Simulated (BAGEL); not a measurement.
**One shape, several levels: doublet B2PH6**

Aim: a comparison of 3 runs (ROHF/6-31G*, UHF/6-31G*, ROHF/def2-SVPD) of doublet B2PH6. 

The results are computed with BAGEL 1.2.2.

## 1. Starting point

The species is B2PH6 (9 atoms), meant as a doublet with charge 0. As SMILES of the parent species, `BP[BH3-]`. The coordinates come from a GFN2-xTB relaxation. That shape belongs to the parent species and isn't relaxed for this state.

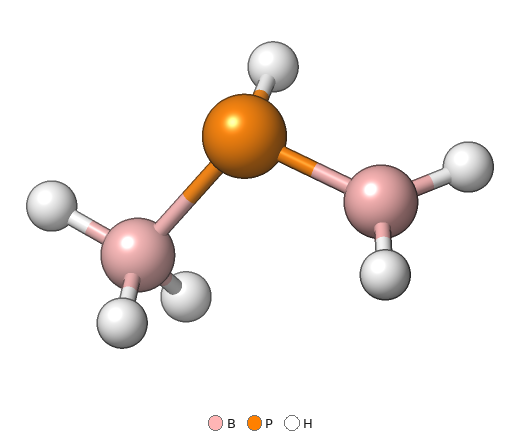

The structure, seen from a chosen angle (boron pink, phosphorus orange, hydrogen white).

## 2. The energy at ROHF/6-31G(d) (density fitting with qzvpp-jkfit, spherical functions) (run 1)

Contents of calc.json:

```json
{ "bagel": [

{
  "title": "molecule",
  "basis": "6-31gs.json",
  "df_basis": "qzvpp-jkfit",
  "angstrom": "true",
  "geometry": [
    { "atom": "B", "xyz": [   -1.048220,    0.924770,   -0.958900 ] },
    { "atom": "P", "xyz": [    0.653540,    0.543180,   -0.478640 ] },
    { "atom": "B", "xyz": [    0.663670,   -1.090890,    0.712500 ] },
    { "atom": "H", "xyz": [   -1.647740,    0.145020,   -1.615970 ] },
    { "atom": "H", "xyz": [   -1.545140,    1.981940,   -0.763540 ] },
    { "atom": "H", "xyz": [    0.935590,    1.601400,    0.376270 ] },
    { "atom": "H", "xyz": [    1.796500,   -1.247810,    1.078930 ] },
    { "atom": "H", "xyz": [    0.277510,   -1.994640,    0.019460 ] },
    { "atom": "H", "xyz": [   -0.085710,   -0.862970,    1.629880 ] }
  ]
},
{
  "title": "rohf",
  "nopen": 1
},
{
  "title": "print",
  "file": "orbitals.molden",
  "orbitals": "true"
}

]}
```

The basis set 6-31G* is read from a file made from the Basis Set Exchange's data (not shown).

On the command line:

```sh
BAGEL_NUM_THREADS=1 BAGEL calc.json > calc.out
```

The program printed:

```text
* using 1 threads per process

  ===============================================================
  ===============================================================

  *** Geometry ***

  { "atom" : "B", "xyz" : [     -1.980849,      1.747562,     -1.812058 ] },
  { "atom" : "P", "xyz" : [      1.235012,      1.026461,     -0.904499 ] },
  { "atom" : "B", "xyz" : [      1.254155,     -2.061483,      1.346430 ] },
  { "atom" : "H", "xyz" : [     -3.113777,      0.274048,     -3.053741 ] },
  { "atom" : "H", "xyz" : [     -2.919891,      3.745324,     -1.442881 ] },
  { "atom" : "H", "xyz" : [      1.768009,      3.026207,      0.711047 ] },
  { "atom" : "H", "xyz" : [      3.394893,     -2.358019,      2.038882 ] },
  { "atom" : "H", "xyz" : [      0.524418,     -3.769323,      0.036774 ] },
  { "atom" : "H", "xyz" : [     -0.161968,     -1.630777,      3.080027 ] },

  Number of auxiliary basis functions:      386

  Since a DF basis is specified, we compute 2- and 3-index integrals:
    o Being stored without compression. Storage requirement is 0.010 GB

  Number of basis functions:       58
  Number of electrons      :       31

    * METHOD: MOLECULE                             0.83

  *** Open-shell HF ***

  === Nuclear Repulsion ===
    86.0354946302

      * DIIS with orbital gradients will be used.

  === ROHF iteration (6-31gs.json) ===
      0       -393.37928500          0.02747221           0.25
      1       -393.45056425          0.00903548           0.35
      2       -393.46188773          0.00381572           0.20
      3       -393.46514321          0.00199311           0.25
      4       -393.46703250          0.00102367           0.24
      5       -393.46785694          0.00040790           0.33
      6       -393.46808475          0.00025889           0.26
      7       -393.46816002          0.00015315           0.13
      8       -393.46818614          0.00007352           0.19
      9       -393.46818732          0.00003539           0.18
     10       -393.46818506          0.00001838           0.20
     11       -393.46818428          0.00000570           0.22
     12       -393.46818160          0.00000201           0.36
     13       -393.46818101          0.00000074           0.24
     14       -393.46818082          0.00000024           0.49
     15       -393.46818081          0.00000010           0.22
     16       -393.46818080          0.00000003           0.16
     17       -393.46818080          0.00000001           0.21
     18       -393.46818080          0.00000001           0.16
    * SCF iteration converged.

    * S^2 (ROHF) is 0.7500

    * Permanent dipole moment:
           (    0.185318,    -1.455739,     0.969261) a.u.

    * METHOD: ROHF                                 5.11

    * METHOD: PRINT                                0.01

  ===============================================================
```

Run time: 7.3 s. Hardware: 1 thread of Intel Xeon at 2.50GHz (Skylake/Cascade Lake), shared host.

## 3. A single-point energy at UHF/6-31G(d) (density fitting with qzvpp-jkfit, spherical functions) (run 2)

Contents of job.json:

```json
{ "bagel" : [

{
  "title" : "molecule",
  "basis" : "6-31gs.json",
  "df_basis" : "qzvpp-jkfit",
  "angstrom" : true,
  "geometry" : [
    { "atom" : "B", "xyz" : [   -1.048220,    0.924770,   -0.958900 ] },
    { "atom" : "P", "xyz" : [    0.653540,    0.543180,   -0.478640 ] },
    { "atom" : "B", "xyz" : [    0.663670,   -1.090890,    0.712500 ] },
    { "atom" : "H", "xyz" : [   -1.647740,    0.145020,   -1.615970 ] },
    { "atom" : "H", "xyz" : [   -1.545140,    1.981940,   -0.763540 ] },
    { "atom" : "H", "xyz" : [    0.935590,    1.601400,    0.376270 ] },
    { "atom" : "H", "xyz" : [    1.796500,   -1.247810,    1.078930 ] },
    { "atom" : "H", "xyz" : [    0.277510,   -1.994640,    0.019460 ] },
    { "atom" : "H", "xyz" : [   -0.085710,   -0.862970,    1.629880 ] }
  ]
},
{
  "title" : "uhf",
  "nopen" : 1
},
{
  "title" : "print",
  "file" : "orbitals.molden",
  "orbitals" : true
}

]}
```

The basis set 6-31G* is read from a file made from the Basis Set Exchange's data (not shown).

On the command line:

```sh
BAGEL_NUM_THREADS=1 BAGEL job.json > job.out
```

The program printed:

```text
* using 1 threads per process

  ===============================================================
  ===============================================================

  *** Geometry ***

  { "atom" : "B", "xyz" : [     -1.980849,      1.747562,     -1.812058 ] },
  { "atom" : "P", "xyz" : [      1.235012,      1.026461,     -0.904499 ] },
  { "atom" : "B", "xyz" : [      1.254155,     -2.061483,      1.346430 ] },
  { "atom" : "H", "xyz" : [     -3.113777,      0.274048,     -3.053741 ] },
  { "atom" : "H", "xyz" : [     -2.919891,      3.745324,     -1.442881 ] },
  { "atom" : "H", "xyz" : [      1.768009,      3.026207,      0.711047 ] },
  { "atom" : "H", "xyz" : [      3.394893,     -2.358019,      2.038882 ] },
  { "atom" : "H", "xyz" : [      0.524418,     -3.769323,      0.036774 ] },
  { "atom" : "H", "xyz" : [     -0.161968,     -1.630777,      3.080027 ] },

  Number of auxiliary basis functions:      386

  Since a DF basis is specified, we compute 2- and 3-index integrals:
    o Being stored without compression. Storage requirement is 0.010 GB

  Number of basis functions:       58
  Number of electrons      :       31

    * METHOD: MOLECULE                             0.89

  *** Open-shell HF ***

  === Nuclear Repulsion ===
    86.0354946302

      * DIIS with orbital gradients will be used.

  === UHF iteration (6-31gs.json) ===
      0       -393.37928500          0.02747221           0.23
      1       -393.45474444          0.00886181           0.25
      2       -393.46630996          0.00355278           0.24
      3       -393.46910707          0.00174534           0.24
      4       -393.47069572          0.00083609           0.31
      5       -393.47132798          0.00038409           0.20
      6       -393.47146811          0.00027097           0.28
      7       -393.47156121          0.00018288           0.37
      8       -393.47162390          0.00007044           0.38
      9       -393.47163247          0.00003250           0.21
     10       -393.47163433          0.00001635           0.39
     11       -393.47163481          0.00000658           0.18
     12       -393.47163488          0.00000298           0.19
     13       -393.47163489          0.00000147           0.30
     14       -393.47163489          0.00000072           0.32
     15       -393.47163490          0.00000037           0.20
     16       -393.47163490          0.00000018           0.21
     17       -393.47163490          0.00000010           0.24
     18       -393.47163490          0.00000006           0.22
     19       -393.47163490          0.00000003           0.24
     20       -393.47163490          0.00000001           0.31
     21       -393.47163490          0.00000000           0.31
    * SCF iteration converged.

    * S^2 (UHF) is 0.7618

    * Permanent dipole moment:
           (    0.180104,    -1.440852,     0.952020) a.u.

    * METHOD: UHF                                  6.56

    * METHOD: PRINT                                0.02

  ===============================================================
```

Run time: 8.4 s. Hardware: 1 thread of Intel Xeon at 2.50GHz (Skylake/Cascade Lake), shared host.

## 4. A single-point energy at ROHF/def2-SVPD (density fitting with qzvpp-jkfit) (run 3)

Contents of input.json:

```json
{ "bagel": [

{
  "title": "molecule",
  "basis": "def2-svpd.json",
  "df_basis": "qzvpp-jkfit",
  "angstrom": "true",
  "geometry": [
    { "atom": "B", "xyz": [      -1.048220,       0.924770,      -0.958900 ] },
    { "atom": "P", "xyz": [       0.653540,       0.543180,      -0.478640 ] },
    { "atom": "B", "xyz": [       0.663670,      -1.090890,       0.712500 ] },
    { "atom": "H", "xyz": [      -1.647740,       0.145020,      -1.615970 ] },
    { "atom": "H", "xyz": [      -1.545140,       1.981940,      -0.763540 ] },
    { "atom": "H", "xyz": [       0.935590,       1.601400,       0.376270 ] },
    { "atom": "H", "xyz": [       1.796500,      -1.247810,       1.078930 ] },
    { "atom": "H", "xyz": [       0.277510,      -1.994640,       0.019460 ] },
    { "atom": "H", "xyz": [      -0.085710,      -0.862970,       1.629880 ] }
  ]
},

{ "title": "rohf", "charge": 0, "nopen": 1 },

{ "title": "print", "file": "orbitals.molden", "orbitals": "true" }

]}
```

The basis set def2-SVPD is read from a file made from the Basis Set Exchange's data (not shown).

On the command line:

```sh
BAGEL_NUM_THREADS=1 BAGEL input.json > input.out
```

The program printed:

```text
* using 1 threads per process

  ===============================================================
  ===============================================================

  *** Geometry ***

  { "atom" : "B", "xyz" : [     -1.980849,      1.747562,     -1.812058 ] },
  { "atom" : "P", "xyz" : [      1.235012,      1.026461,     -0.904499 ] },
  { "atom" : "B", "xyz" : [      1.254155,     -2.061483,      1.346430 ] },
  { "atom" : "H", "xyz" : [     -3.113777,      0.274048,     -3.053741 ] },
  { "atom" : "H", "xyz" : [     -2.919891,      3.745324,     -1.442881 ] },
  { "atom" : "H", "xyz" : [      1.768009,      3.026207,      0.711047 ] },
  { "atom" : "H", "xyz" : [      3.394893,     -2.358019,      2.038882 ] },
  { "atom" : "H", "xyz" : [      0.524418,     -3.769323,      0.036774 ] },
  { "atom" : "H", "xyz" : [     -0.161968,     -1.630777,      3.080027 ] },

  Number of auxiliary basis functions:      386

  Since a DF basis is specified, we compute 2- and 3-index integrals:
    o Being stored without compression. Storage requirement is 0.039 GB

  Number of basis functions:      112
  Number of electrons      :       31

    * METHOD: MOLECULE                             1.42

  *** Open-shell HF ***

  === Nuclear Repulsion ===
    86.0354946302

      * DIIS with orbital gradients will be used.

  === ROHF iteration (def2-svpd.json) ===
      0       -393.20376842          0.02740318           0.49
      1       -393.32031100          0.01069305           0.53
      2       -393.34131932          0.00460192           0.42
      3       -393.34658993          0.00163707           0.58
      4       -393.34889703          0.00081713           0.36
      5       -393.34976257          0.00038555           0.54
      6       -393.35001297          0.00018704           0.70
      7       -393.35010217          0.00012495           0.57
      8       -393.35013659          0.00005980           0.38
      9       -393.35013838          0.00003263           0.65
     10       -393.35014011          0.00001651           0.46
     11       -393.35013854          0.00000692           0.44
     12       -393.35013658          0.00000247           0.61
     13       -393.35013531          0.00000115           0.55
     14       -393.35013496          0.00000045           0.33
     15       -393.35013490          0.00000016           0.66
     16       -393.35013486          0.00000007           0.59
     17       -393.35013486          0.00000004           0.61
     18       -393.35013486          0.00000002           0.41
     19       -393.35013486          0.00000001           0.47
     20       -393.35013486          0.00000001           0.49
    * SCF iteration converged.

    * S^2 (ROHF) is 0.7500

    * Permanent dipole moment:
           (    0.176851,    -1.419803,     0.899986) a.u.

    * METHOD: ROHF                                11.68

    * METHOD: PRINT                                0.20

  ===============================================================
```

Wall time 14 s (1 thread of Intel Xeon at 2.50GHz (Skylake/Cascade Lake), shared host).

## 5. Overview of the runs

| run | level | energy (Eh) | dipole moment (D) | ⟨S²⟩ | wall time |
| --- | --- | --- | --- | --- | --- |
| 1 | ROHF/6-31G* (density fitting with qzvpp-jkfit, spherical functions) | -393.468181 | 4.47 | 0.750 | 7.3 s |
| 2 | UHF/6-31G* (density fitting with qzvpp-jkfit, spherical functions) | -393.471635 | 4.41 | 0.762 | 8.4 s |
| 3 | ROHF/def2-SVPD (density fitting with qzvpp-jkfit) | -393.350135 | 4.30 | 0.750 | 14 s |

## 6. Outcome

| quantity | value |
| --- | --- |
| run 3: total energy | -393.35013 Eh |
| run 3: dipole moment | 4.30 D |
| run 3: ⟨S²⟩ | 0.750 |

The dipole moment (its size) runs from 4.30 D (ROHF/def2-SVPD) to 4.47 D (ROHF/6-31G*). All runs together took 30 s, the longest 14 s.
